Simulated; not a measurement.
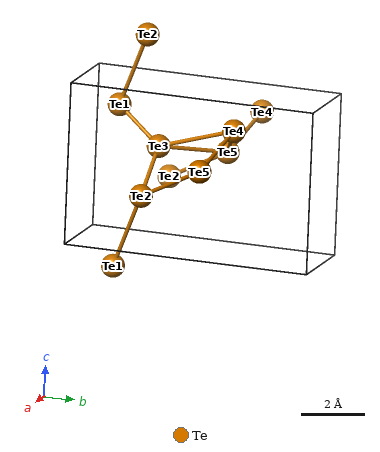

Solid Te (built on the random type) (coarse preliminary run), before the relaxation. Style: ball-and-stick. Shown: the cell of the calculation, slightly off an axis.

Case: random cell without symmetry.

Computed with DFT PBE, scalar-relativistic, plane waves, PAW.

The input:
```yaml
crystal:
  lattice:
    - [5.1152913614, 0.0, 0.0]
    - [-2.6721696502, 7.4455507599, 0.0]
    - [-1.2016970101, -0.7771627882, 4.9766280823]
  atoms:
    - { symbol: Te, position: [0.2706832035, 0.120934554, 0.8009409014] }
    - { symbol: Te, position: [0.6925847465, 0.2720043452, 0.3130278515] }
    - { symbol: Te, position: [0.4791395254, 0.3119833084, 0.6035427323] }
    - { symbol: Te, position: [0.8942886698, 0.6656062868, 0.8130508546] }
    - { symbol: Te, position: [0.3076068982, 0.5778483693, 0.5955419522] }
basis:
  ecutwfc: 420
kpoints:
  mp_grid: { grid: [4, 4, 4] }
hamiltonian:
  xc: pbe
scf:
  occupations: { method: gaussian, width: 0.1 }
  lower_state_search: "off"
output:
  forces: true
  stress: true
  eigenvalues: true
relax:
  adjacent_minimum: "off"
  f_tol: 0.04
  max_steps: 70
  cell: { stress_tol: 0.4 }
```

Q: Predict the outcome.

A: The energy falls by 2609 meV per atom in 40 accepted moves (50 points after the start). Largest force component: 21 eV/Å at the start, 0.027 eV/Å at the end. The pressure goes from 35.73 to 0.11 GPa. The line search rejected the trial steps at points 13, 16, 21, 26, 29, 34, 38, 47 of the run. The SCF was repeated twice at an unchanged geometry on a basis and grid sized afresh for the cell, which shifted the energy by 10.1 meV per atom at most. The atom that moves furthest relative to the cell is Te4 (2.04 Å along [−1 1 −1]). The drawn cell changes as follows: a 5.115 → 5.520 Å (+7.9 %), b 7.911 → 9.136 Å (+15.5 %), c 5.178 → 5.309 Å (+2.5 %), α 93.6° → 121.2°, β 103.4° → 110.9°, γ 109.7° → 104.6°; the volume changes by −5.5 %. Near-neighbour distances that change, for instance: Te3–Te4 6.259 → 3.042 Å, Te2–Te4 5.814 → 3.036 Å, Te3–Te5 5.593 → 3.070 Å, Te2–Te3 2.119 → 3.702 Å. Bonds break: Te2–Te3 (2.12 → 3.70 Å). Bond angles that change, for instance: Te1–Te2–Te5 143.0° → 88.8°, Te1–Te3–Te5 112.0° → 88.3°, Te3–Te5–Te4 64.4° → 87.0°. The space group stays P1 (No. 1).

The structure at the end:

```xyz
5
Lattice="5.5103 0.1556 -0.2859 -2.6521 8.5043 -2.0291 -1.5963 -2.3888 4.4644" Properties=species:S:1:pos:R:3 pbc="T T T"
Te   -0.1726   -0.8488    3.0883
Te    3.3439    0.3493    0.6951
Te    2.7480    4.2058   -1.1718
Te    0.9236    5.3347    0.9855
Te   -0.8331    2.8611    1.1852
```

After the run, drawn alike:

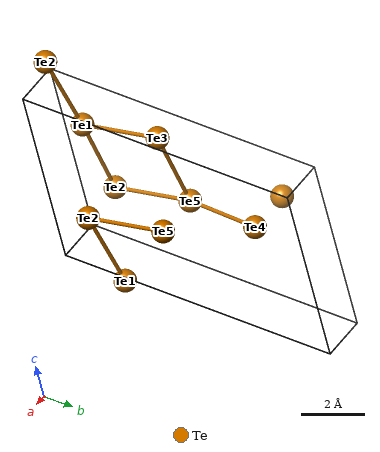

The PBE cell relaxation behind this (5 atoms in its input) took 7.9 min of wall time on 4 threads (processor not recorded). The program was a development build.
